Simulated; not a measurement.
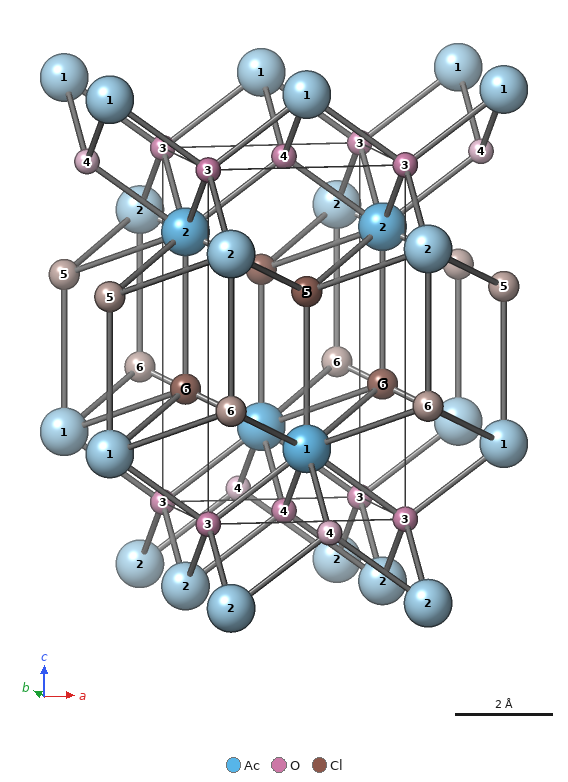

The starting structure (ball-and-stick view of the cell of the calculation, seen slightly off an axis; neighbours outside the cell are drawn fainter; atoms are numbered from 1 in the order of the input).

AcClO: geometry relaxation (part 1 of 2)

AcClO (P4/nmm, 6 atoms in the cell), computed with DFT PBE, scalar-relativistic, plane waves, PAW, no spin polarisation.

Figures and captions count atoms from 1; the log counts them from 0 in places.

**Output**
```
Engine: dft, aarch64-unknown-linux-gnu
Pseudopotentials: kind: paw
Pseudopotential: Ac, paw, valence charge 21, recommended cutoff 590 eV (normal), Ac.paw
Pseudopotential: O, paw, valence charge 6, recommended cutoff 420 eV (normal), O.paw
Pseudopotential: Cl, paw, valence charge 7, recommended cutoff 420 eV (normal), Cl.paw
Functional definition: PBE
  parameter kappa = 0.804
  parameter beta = 0.06672455060314922
  exchange = pbe_x(kappa = kappa, mu = beta*pi^2/3)
  correlation = pbe_c(beta = beta)
Crystal: 6 atoms, lattice volume = 127.883 Å³
Basis set: ecut = 600 eV, 4289 PW (Γ), exchange–correlation on 80×80×144 points (8 copies of the dense FFT grid, shifted against one another)
Bands: 41, of which v1, the nominal top of the filled ones, is band 34 counted from 1 (33 counted from 0)
Symmetry: 16 space group operations
Space group: P4/nmm (ITA 129), of the structure as read, at distance tolerance 5.0e-5 Å
k-points: 30 of 144
Non-local potential: Ac, projectors of the file, l = 0: 3, l = 1: 3, l = 2: 3, l = 3: 3
Non-local potential: O, projectors of the file, l = 0: 2, l = 1: 2, l = 2: 1
Non-local potential: Cl, projectors of the file, l = 0: 2, l = 1: 2, l = 2: 2
PAW form: soft (Blöchl's): semilocal exchange-correlation on the pseudo side does not see the compensation charge
PAW one-centre angular grid: Ac, 590 points (default); XC on 64 Gauss nodes
PAW one-centre angular grid: O, 110 points (default); XC on 64 Gauss nodes
PAW one-centre angular grid: Cl, 110 points (default); XC on 64 Gauss nodes
Initial density: superposition of atomic densities (chi_scale 0.1, normalization cell, long waves kept (reshape's long-wave potential 0.03 eV rms))
Initial wavefunctions: pseudopotential atomic-orbital guess
Functional: x = pbe(κ = 0.804, μ = 0.2195149727645171), c = pbe(β = 0.06672455060314922)
SCF iter   1: F=—  HF=-35380.372693 eV  |F-HF|=—  |Δ(HF+E_count)|=         —  Δρ=6.62e-2  dr2=1.24e1  ethr=3.10e-3  ⟨swp⟩=16.4  Hψ=8189  notcnv=0  defer=1
preconditioner: auto → Resta (q_TF=auto, 2.456 Å⁻¹)  ε∞=4.3  [insulator: Δε(μ)=2.182 eV  Ē_g=12.002 eV  σ=0.050 eV  W_gap=1.00  n_scr=36 (ndim 8)  ℏωp=21.8 eV  f_vac=0.000  D(μ)=0.00/eV (n_scr^D=0)  ε∞_Penn≈4.3]
SCF iter   2: F=—  HF=-35376.954945 eV  |F-HF|=—  |Δ(HF+E_count)|=    3.42e0  Δρ=2.61e-2  dr2=2.54e0  ethr=3.10e-3  ⟨swp⟩=6.4  Hψ=3163  notcnv=0  defer=67
SCF iter   3: F=—  HF=-35376.148158 eV  |F-HF|=—  |Δ(HF+E_count)|=   8.07e-1  Δρ=1.85e-2  dr2=4.43e-1  ethr=3.10e-3  ⟨swp⟩=6.0  Hψ=2528  notcnv=0  defer=72
SCF iter   4: F=—  HF=-35376.050386 eV  |F-HF|=—  |Δ(HF+E_count)|=   9.78e-2  Δρ=8.27e-3  dr2=1.24e-1  ethr=6.52e-4  ⟨swp⟩=5.7  Hψ=2709  notcnv=0  defer=68
SCF iter   5: F=—  HF=-35376.032595 eV  |F-HF|=—  |Δ(HF+E_count)|=   1.78e-2  Δρ=2.20e-3  dr2=4.99e-3  ethr=1.83e-4  ⟨swp⟩=5.1  Hψ=2324  notcnv=0  defer=68
SCF iter   6: F=—  HF=-35376.036215 eV  |F-HF|=—  |Δ(HF+E_count)|=   3.62e-3  Δρ=3.49e-4  dr2=1.66e-4  ethr=7.34e-6  ⟨swp⟩=2.1  Hψ=2275  notcnv=0  defer=64
SCF iter   7: F=—  HF=-35376.036484 eV  |F-HF|=—  |Δ(HF+E_count)|=   2.69e-4  Δρ=9.37e-5  dr2=1.24e-5  ethr=2.44e-7  ⟨swp⟩=2.1  Hψ=1772  notcnv=0  defer=64
SCF iter   8: F=—  HF=-35376.036616 eV  |F-HF|=—  |Δ(HF+E_count)|=   1.32e-4  Δρ=1.81e-5  dr2=3.83e-7  ethr=1.83e-8  ⟨swp⟩=2.0  Hψ=1781  notcnv=0  defer=64
SCF iter   9: F=-35376.036617 eV  HF=-35376.036617 eV  |F-HF|=1.39e-8  |Δ(HF+E_count)|=   8.09e-7  Δρ=3.67e-6  dr2=2.15e-8  ethr=1.47e-10  ⟨swp⟩=19.9  Hψ=8934  notcnv=0
SCF 1 converged in 9 iterations: F = -35376.036617 eV  dr2 = 2.15e-8
  greatest PAW one-centre occupation: 0.994 electrons in one spin orbital (limit 2), on the Ac atom at site 1 (counted from 0), in its partial waves of l = 2
relax step   1: F+E_penalty+E_count = -35376.03661712 eV  Δ(F+E_penalty+E_count) = +0.000e0 eV  max|allowed force component| = 3.769e0 eV/Å  Δτ_max = 0.0000 Å  P = -2.204 GPa  Ω = 127.883 Å³  fix = [volume]  reactions: volume -2.204 GPa  (9 SCF iters, dr2 threshold 1.00e-7 eV, accepted)
Initial density: handed on by an earlier stage of this run
Initial wavefunctions: those handed on with the density
iter 1 solved again at ethr=1.41e-3 eV; its pass at ethr=3.10e-3 eV (dr2=9.61e-1 eV) is discarded
SCF iter   1: F=—  HF=-35377.161369 eV  |F-HF|=—  |Δ(HF+E_count)|=         —  Δρ=2.31e-2  dr2=1.00e0  ethr=1.41e-3  ⟨swp⟩=1.0  Hψ=8134  notcnv=0
preconditioner: auto → Resta (q_TF=auto, 2.456 Å⁻¹)  ε∞=3.7  [insulator: Δε(μ)=4.667 eV  Ē_g=13.370 eV  σ=0.050 eV  W_gap=1.00  n_scr=36 (ndim 8)  ℏωp=21.8 eV  f_vac=0.038  D(μ)=0.00/eV (n_scr^D=0)  ε∞_Penn≈3.7]
SCF iter   2: F=—  HF=-35376.946306 eV  |F-HF|=—  |Δ(HF+E_count)|=   2.15e-1  Δρ=1.05e-2  dr2=1.11e-1  ethr=1.41e-3  ⟨swp⟩=4.2  Hψ=2490  notcnv=0  defer=7
SCF iter   3: F=—  HF=-35376.924406 eV  |F-HF|=—  |Δ(HF+E_count)|=   2.19e-2  Δρ=4.91e-3  dr2=2.27e-2  ethr=1.64e-4  ⟨swp⟩=3.7  Hψ=2306  notcnv=0  defer=69
SCF iter   4: F=—  HF=-35376.921460 eV  |F-HF|=—  |Δ(HF+E_count)|=   2.95e-3  Δρ=1.37e-3  dr2=1.23e-3  ethr=3.34e-5  ⟨swp⟩=2.3  Hψ=1800  notcnv=0  defer=69
SCF iter   5: F=—  HF=-35376.922009 eV  |F-HF|=—  |Δ(HF+E_count)|=   5.49e-4  Δρ=2.52e-4  dr2=7.99e-5  ethr=1.81e-6  ⟨swp⟩=3.0  Hψ=2568  notcnv=0  defer=69
SCF iter   6: F=—  HF=-35376.922210 eV  |F-HF|=—  |Δ(HF+E_count)|=   2.01e-4  Δρ=4.70e-5  dr2=3.31e-6  ethr=1.18e-7  ⟨swp⟩=2.0  Hψ=1797  notcnv=0  defer=69
SCF iter   7: F=-35376.922214 eV  HF=-35376.922214 eV  |F-HF|=3.03e-7  |Δ(HF+E_count)|=   3.49e-6  Δρ=1.23e-5  dr2=2.08e-7  ethr=8.82e-10  ⟨swp⟩=15.1  Hψ=7867  notcnv=0
SCF 2 converged in 7 iterations: F = -35376.922214 eV  dr2 = 2.08e-7
relax step   2: F+E_penalty+E_count = -35376.92221411 eV  Δ(F+E_penalty+E_count) = -8.856e-1 eV  max|allowed force component| = 3.970e-1 eV/Å  Δτ_max = 0.1953 Å  P = +2.097 GPa  Ω = 127.883 Å³  energy of the carried Pulay correction = -3.532e-18 eV  fix = [volume]  reactions: volume +2.097 GPa  (7 SCF iters, dr2 threshold 6.00e-7 eV, accepted)
Basis set: ecut = 600 eV, 4273 PW (Γ), exchange–correlation on 80×80×144 points (8 copies of the dense FFT grid, shifted against one another)
iter 1 solved again at ethr=1.61e-5 eV; its pass at ethr=3.10e-3 eV (dr2=1.09e-2 eV) is discarded
SCF iter   1: F=—  HF=-35376.958295 eV  |F-HF|=—  |Δ(HF+E_count)|=         —  Δρ=2.56e-3  dr2=1.22e-2  ethr=1.61e-5  ⟨swp⟩=2.7  Hψ=7241  notcnv=0
preconditioner: auto → Resta (q_TF=auto, 2.456 Å⁻¹)  ε∞=3.7  [insulator: Δε(μ)=4.363 eV  Ē_g=13.243 eV  σ=0.050 eV  W_gap=1.00  n_scr=36 (ndim 8)  ℏωp=21.8 eV  f_vac=0.025  D(μ)=0.00/eV (n_scr^D=0)  ε∞_Penn≈3.7]
SCF iter   2: F=—  HF=-35376.955682 eV  |F-HF|=—  |Δ(HF+E_count)|=   2.61e-3  Δρ=1.11e-3  dr2=1.16e-3  ethr=1.61e-5  ⟨swp⟩=2.0  Hψ=1786  notcnv=0
SCF iter   3: F=—  HF=-35376.955518 eV  |F-HF|=—  |Δ(HF+E_count)|=   1.64e-4  Δρ=5.10e-4  dr2=2.35e-4  ethr=1.71e-6  ⟨swp⟩=2.2  Hψ=1866  notcnv=0
SCF iter   4: F=—  HF=-35376.955614 eV  |F-HF|=—  |Δ(HF+E_count)|=   9.60e-5  Δρ=1.73e-4  dr2=2.02e-5  ethr=3.46e-7  ⟨swp⟩=2.1  Hψ=1712  notcnv=0
SCF iter   5: F=—  HF=-35376.955622 eV  |F-HF|=—  |Δ(HF+E_count)|=   7.68e-6  Δρ=2.43e-5  dr2=1.11e-6  ethr=2.98e-8  ⟨swp⟩=2.2  Hψ=1874  notcnv=0
SCF iter   6: F=-35376.955622 eV  HF=-35376.955622 eV  |F-HF|=3.59e-8  |Δ(HF+E_count)|=   4.85e-7  Δρ=5.68e-6  dr2=5.57e-8  ethr=8.82e-10  ⟨swp⟩=10.4  Hψ=6637  notcnv=0
SCF 3 converged in 6 iterations: F = -35376.955622 eV  dr2 = 5.57e-8
relax step   3: F+E_penalty+E_count = -35376.95562225 eV  Δ(F+E_penalty+E_count) = -3.341e-2 eV  max|allowed force component| = 1.846e-1 eV/Å  Δτ_max = 0.0493 Å  P = +2.316 GPa  Ω = 127.883 Å³  energy of the carried Pulay correction = -3.532e-18 eV  fix = [volume]  reactions: volume +2.316 GPa  (6 SCF iters, dr2 threshold 6.00e-7 eV, accepted)
Basis set: ecut = 600 eV, 4281 PW (Γ), exchange–correlation on 80×80×144 points (8 copies of the dense FFT grid, shifted against one another)
iter 1 solved again at ethr=3.39e-6 eV; its pass at ethr=3.10e-3 eV (dr2=2.31e-3 eV) is discarded
SCF iter   1: F=—  HF=-35376.977182 eV  |F-HF|=—  |Δ(HF+E_count)|=         —  Δρ=1.89e-3  dr2=2.56e-3  ethr=3.39e-6  ⟨swp⟩=3.1  Hψ=9279  notcnv=0
preconditioner: auto → Resta (q_TF=auto, 2.456 Å⁻¹)  ε∞=3.7  [insulator: Δε(μ)=4.333 eV  Ē_g=13.215 eV  σ=0.050 eV  W_gap=1.00  n_scr=36 (ndim 8)  ℏωp=21.8 eV  f_vac=0.020  D(μ)=0.00/eV (n_scr^D=0)  ε∞_Penn≈3.7]
SCF iter   2: F=—  HF=-35376.977139 eV  |F-HF|=—  |Δ(HF+E_count)|=   4.29e-5  Δρ=9.96e-4  dr2=7.98e-4  ethr=3.39e-6  ⟨swp⟩=2.0  Hψ=1835  notcnv=0
SCF iter   3: F=—  HF=-35376.977298 eV  |F-HF|=—  |Δ(HF+E_count)|=   1.58e-4  Δρ=4.64e-4  dr2=2.23e-4  ethr=1.17e-6  ⟨swp⟩=2.0  Hψ=1724  notcnv=0
SCF iter   4: F=—  HF=-35376.977388 eV  |F-HF|=—  |Δ(HF+E_count)|=   8.99e-5  Δρ=1.13e-4  dr2=1.52e-5  ethr=3.28e-7  ⟨swp⟩=2.0  Hψ=1890  notcnv=0
SCF iter   5: F=—  HF=-35376.977391 eV  |F-HF|=—  |Δ(HF+E_count)|=   3.70e-6  Δρ=2.84e-5  dr2=8.60e-7  ethr=2.23e-8  ⟨swp⟩=2.0  Hψ=1590  notcnv=0
SCF iter   6: F=-35376.977392 eV  HF=-35376.977392 eV  |F-HF|=3.85e-8  |Δ(HF+E_count)|=   9.04e-7  Δρ=6.17e-6  dr2=4.59e-8  ethr=8.82e-10  ⟨swp⟩=9.4  Hψ=6682  notcnv=0
SCF 4 converged in 6 iterations: F = -35376.977392 eV  dr2 = 4.59e-8
relax step   4: F+E_penalty+E_count = -35376.97739228 eV  Δ(F+E_penalty+E_count) = -2.177e-2 eV  max|allowed force component| = 2.738e-2 eV/Å  Δτ_max = 0.0535 Å  P = +1.819 GPa  Ω = 127.883 Å³  fix = [volume]  reactions: volume +1.819 GPa  (6 SCF iters, dr2 threshold 6.00e-7 eV, accepted)
iter 1 solved again at ethr=1.04e-6 eV; its pass at ethr=3.10e-3 eV (dr2=7.10e-4 eV) is discarded
SCF iter   1: F=—  HF=-35376.980456 eV  |F-HF|=—  |Δ(HF+E_count)|=         —  Δρ=7.85e-4  dr2=7.19e-4  ethr=1.04e-6  ⟨swp⟩=3.1  Hψ=9085  notcnv=0
preconditioner: auto → Resta (q_TF=auto, 2.456 Å⁻¹)  ε∞=3.7  [insulator: Δε(μ)=4.336 eV  Ē_g=13.213 eV  σ=0.050 eV  W_gap=1.00  n_scr=36 (ndim 8)  ℏωp=21.8 eV  f_vac=0.021  D(μ)=0.00/eV (n_scr^D=0)  ε∞_Penn≈3.7]
SCF iter   2: F=—  HF=-35376.980374 eV  |F-HF|=—  |Δ(HF+E_count)|=   8.12e-5  Δρ=4.19e-4  dr2=2.11e-4  ethr=1.04e-6  ⟨swp⟩=2.4  Hψ=1649  notcnv=0
SCF iter   3: F=—  HF=-35376.980507 eV  |F-HF|=—  |Δ(HF+E_count)|=   1.32e-4  Δρ=2.22e-4  dr2=5.10e-5  ethr=3.10e-7  ⟨swp⟩=2.1  Hψ=1799  notcnv=0
SCF iter   4: F=—  HF=-35376.980501 eV  |F-HF|=—  |Δ(HF+E_count)|=   6.04e-6  Δρ=5.70e-5  dr2=4.35e-6  ethr=7.50e-8  ⟨swp⟩=2.0  Hψ=1890  notcnv=0
SCF iter   5: F=-35376.980502 eV  HF=-35376.980502 eV  |F-HF|=1.90e-7  |Δ(HF+E_count)|=   1.15e-6  Δρ=1.31e-5  dr2=2.60e-7  ethr=8.82e-10  ⟨swp⟩=8.0  Hψ=7027  notcnv=0
SCF 5 converged in 5 iterations: F = -35376.980502 eV  dr2 = 2.60e-7
relax step   5: F+E_penalty+E_count = -35376.98050218 eV  Δ(F+E_penalty+E_count) = -3.110e-3 eV  max|allowed force component| = 3.388e-2 eV/Å  Δτ_max = 0.0057 Å  P = +1.635 GPa  Ω = 127.883 Å³  energy of the carried Pulay correction = +1.413e-17 eV  fix = [volume]  reactions: volume +1.635 GPa  (5 SCF iters, dr2 threshold 6.00e-7 eV, accepted)
iter 1 solved again at ethr=2.56e-7 eV; its pass at ethr=3.10e-3 eV (dr2=1.74e-4 eV) is discarded
SCF iter   1: F=—  HF=-35376.980928 eV  |F-HF|=—  |Δ(HF+E_count)|=         —  Δρ=3.65e-4  dr2=1.72e-4  ethr=2.56e-7  ⟨swp⟩=3.8  Hψ=8064  notcnv=0
preconditioner: auto → Resta (q_TF=auto, 2.456 Å⁻¹)  ε∞=3.7  [insulator: Δε(μ)=4.362 eV  Ē_g=13.219 eV  σ=0.050 eV  W_gap=1.00  n_scr=36 (ndim 8)  ℏωp=21.8 eV  f_vac=0.023  D(μ)=0.00/eV (n_scr^D=0)  ε∞_Penn≈3.7]
SCF iter   2: F=—  HF=-35376.980885 eV  |F-HF|=—  |Δ(HF+E_count)|=   4.29e-5  Δρ=1.79e-4  dr2=3.11e-5  ethr=2.53e-7  ⟨swp⟩=2.8  Hψ=2142  notcnv=0
SCF iter   3: F=—  HF=-35376.981002 eV  |F-HF|=—  |Δ(HF+E_count)|=   1.17e-4  Δρ=8.65e-5  dr2=9.17e-6  ethr=4.58e-8  ⟨swp⟩=2.0  Hψ=1889  notcnv=0
SCF iter   4: F=—  HF=-35376.981001 eV  |F-HF|=—  |Δ(HF+E_count)|=   1.27e-6  Δρ=2.18e-5  dr2=5.30e-7  ethr=1.35e-8  ⟨swp⟩=2.0  Hψ=1768  notcnv=0
SCF iter   5: F=-35376.981001 eV  HF=-35376.981001 eV  |F-HF|=1.88e-8  |Δ(HF+E_count)|=   1.94e-7  Δρ=4.72e-6  dr2=2.72e-8  ethr=1.06e-10  ⟨swp⟩=8.3  Hψ=7581  notcnv=0
SCF 6 converged in 5 iterations: F = -35376.981001 eV  dr2 = 2.72e-8
relax step   6: F+E_penalty+E_count = -35376.98100093 eV  Δ(F+E_penalty+E_count) = -4.988e-4 eV  max|allowed force component| = 4.842e-3 eV/Å  Δτ_max = 0.0067 Å  P = +1.667 GPa  Ω = 127.883 Å³  energy of the carried Pulay correction = +2.119e-17 eV  fix = [volume]  reactions: volume +1.667 GPa  (5 SCF iters, dr2 threshold 7.17e-8 eV, accepted)
Basis set: ecut = 600 eV, 4273 PW (Γ), exchange–correlation on 80×80×128 points (8 copies of the dense FFT grid, shifted against one another)
Initial wavefunctions: pseudopotential atomic-orbital guess (no wavefunctions were taken with the density)
iter 1 solved again at ethr=7.21e-8 eV; its pass at ethr=3.10e-3 eV (dr2=4.90e-5 eV) is discarded
SCF iter   1: F=—  HF=-35376.980840 eV  |F-HF|=—  |Δ(HF+E_count)|=         —  Δρ=8.62e-5  dr2=2.03e-7  ethr=7.21e-8  ⟨swp⟩=4.3  Hψ=10931  notcnv=0
preconditioner: auto → Resta (q_TF=auto, 2.456 Å⁻¹)  ε∞=3.7  [insulator: Δε(μ)=4.353 eV  Ē_g=13.217 eV  σ=0.050 eV  W_gap=1.00  n_scr=36 (ndim 8)  ℏωp=21.8 eV  f_vac=0.023  D(μ)=0.00/eV (n_scr^D=0)  ε∞_Penn≈3.7]
SCF iter   2: F=—  HF=-35376.981014 eV  |F-HF|=—  |Δ(HF+E_count)|=   1.74e-4  Δρ=4.34e-5  dr2=5.66e-8  ethr=2.98e-10  ⟨swp⟩=2.0  Hψ=2047  notcnv=0
SCF iter   3: F=—  HF=-35376.981065 eV  |F-HF|=—  |Δ(HF+E_count)|=   5.06e-5  Δρ=2.95e-6  dr2=1.01e-8  ethr=8.32e-11  ⟨swp⟩=2.0  Hψ=1890  notcnv=0
SCF iter   4: F=—  HF=-35376.981065 eV  |F-HF|=—  |Δ(HF+E_count)|=   1.44e-8  Δρ=9.78e-7  dr2=8.44e-10  ethr=1.49e-11  ⟨swp⟩=2.0  Hψ=1890  notcnv=0
SCF iter   5: F=-35376.981065 eV  HF=-35376.981065 eV  |F-HF|=9.90e-10  |Δ(HF+E_count)|=   1.37e-8  Δρ=3.66e-7  dr2=1.14e-10  ethr=1.00e-12  ⟨swp⟩=9.1  Hψ=5784  notcnv=0
SCF 7 converged in 5 iterations: F = -35376.981065 eV  dr2 = 1.14e-10
relax step   7: F+E_penalty+E_count = -35376.98106501 eV  Δ(F+E_penalty+E_count) = -6.407e-5 eV  max|allowed force component| = 4.883e-3 eV/Å  Δτ_max = 0.0000 Å  P = +1.667 GPa  Ω = 127.883 Å³  fix = [volume]  reactions: volume +1.667 GPa  stress off target by 9.12e-3 GPa on what of the cell is left free  SCF on the basis re-selected at this cell (its energy is not comparable with the rows above)  (5 SCF iters)
```

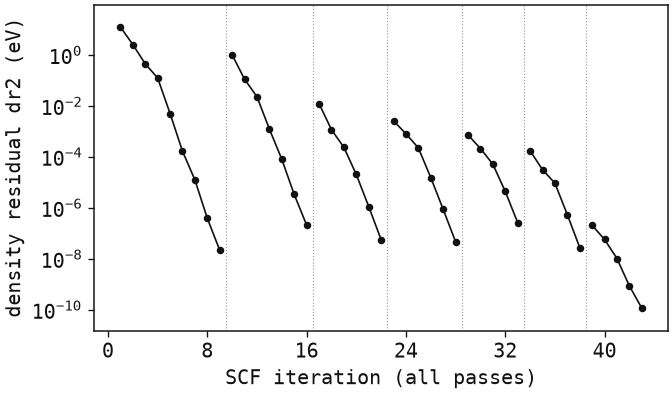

Convergence of the self-consistent field: density residual dr2 against the SCF iteration. The dotted lines part the SCF passes of the relaxation: geometry steps, rejected trials and re-solves on a re-selected basis. The 7 passes take 5 to 9 iterations each, 43 in all.

The PBE fixed-volume relaxation behind this (6 atoms in its input) took 22 s of wall time on 8 threads of Arm Neoverse V1, with a peak memory of 1.1 GiB. The command was `dft run input.yaml --threads 8 --pin off --max-ram 12288MiB --backend cpu --events-out ev --progress --plain --runs-dir out`. The host was shared, and the program was a development build.
